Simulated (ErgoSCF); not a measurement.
# Two attempts at C2H3F (SMILES C[C]F)

Aim: a single-point energy of C2H3F at UPBE0/STO-6G.

The results are computed with ErgoSCF 3.8.

4 further runs of the same task are left out: 1 that didn't finish, 3 set aside as unsound or not needed.

### 1 The structure to begin with

The species is C2H3F (6 atoms), meant as a triplet with charge 0. As SMILES, `C[C]F`. The coordinates come from a GFN2-xTB relaxation.

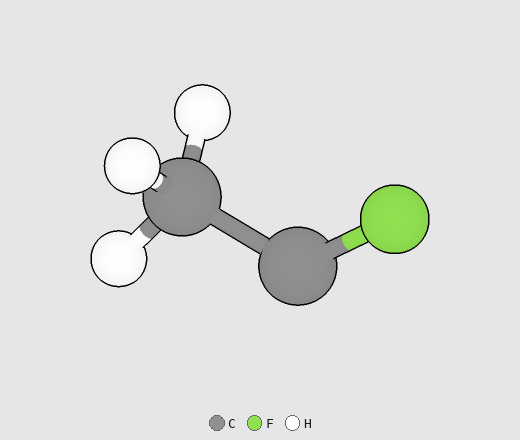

The structure, seen from a chosen angle (carbon grey, fluorine green, hydrogen white).

### 2 First attempt

molecule.xyz reads:

```xyz
6
C2H3F
C     -0.329570     0.235100    -0.209810
C      0.279200    -0.894820     0.477170
F      1.542650    -0.935780     0.909790
H     -1.370740     0.003860    -0.424550
H      0.177520     0.448790    -1.161080
H     -0.329570     0.235100    -0.009810
```

Started as:

```bash
ergo -m molecule.xyz -e 'set_nthreads(1)' -e 'spin_polarization = 2' -e 'tmpdir = "."' -e 'charge = 0' -e 'scf.max_number_of_iterations = 69' -e 'scf.output_mulliken_pop = 1' -e 'basis = "STO-6G"' -e 'scf.use_diagonalization = 1' -e 'run "PBE0"'
```

Standard output:

```text
[...]
INDF Weighted mixed functional:
[...]
INSC Energy   1 =       -140.79994847999
[...]
INDE E_LUMO =          0.02613116230
[...]
INSC Energy  17 =       -169.41792819652  ( diff     -0.000000000035811 )
[...]
RESC CONVERGED after  17 iterations.
RESC FINAL ENERGY:       -169.41792819652
RESC FINAL <S2> =          2.00250579260
[...]
INSC SCF: dipole_moment_x [atomic units] =      -0.07881415
INSC SCF: dipole_moment_y [atomic units] =      -0.30754629
INSC SCF: dipole_moment_z [atomic units] =      -0.47816021
[...]
```

It took 18 s on 1 thread of Intel Xeon at 2.50GHz (Skylake/Cascade Lake), shared host; peak memory 0.27 GiB.

### 3 Diagnosis

The program ended normally, but the settings are unsound, so its numbers aren't properties of the molecule.

Cause: two atoms lie on top of or far too near each other. As the program read them, the closest atoms are 0.20 Å apart, against 1.09 Å in the sound input.

### 4 Second attempt

mol.xyz reads:

```xyz
6
C2H3F
C     -0.329570     0.235100    -0.209810
C      0.279200    -0.894820     0.477170
F      1.542650    -0.935780     0.909790
H     -1.370740     0.003860    -0.424550
H      0.177520     0.448790    -1.161080
H     -0.299060     1.142850     0.408490
```

Started as:

```bash
ergo -m mol.xyz -e 'set_nthreads("env")' -e 'scf.max_number_of_iterations = 80' -e 'basis = "STO-6G"' -e 'spin_polarization = 2' -e 'tmpdir = "."' -e 'scf.use_diagonalization = 1' -e 'scf.output_mulliken_pop = 1' -e 'run "PBE0"'
```

Standard output:

```text
[...]
INDF Weighted mixed functional:
[...]
INSC Energy   1 =       -145.85660193654
[...]
INDE E_LUMO =          0.06452999886
[...]
INSC Energy  16 =       -176.84084425054  ( diff      0.000000000036778 )
[...]
RESC CONVERGED after  16 iterations.
RESC FINAL ENERGY:       -176.84084425054
RESC FINAL <S2> =          2.00318372610
[...]
INSC SCF: dipole_moment_x [atomic units] =      -0.13773855
INSC SCF: dipole_moment_y [atomic units] =       0.23499197
INSC SCF: dipole_moment_z [atomic units] =      -0.14507782
[...]
```

Wall time 16 s (1 thread of Intel Xeon at 2.50GHz (Skylake/Cascade Lake), shared host); peak memory 0.27 GiB.

### 5 Outcome

At UPBE0/STO-6G:

| quantity | value |
| --- | --- |
| total energy | -176.84084 Eh |
| dipole moment | 0.78 D |
| ⟨S²⟩ | 2.003 |

The first attempt's energy was +201.988 eV off this one.
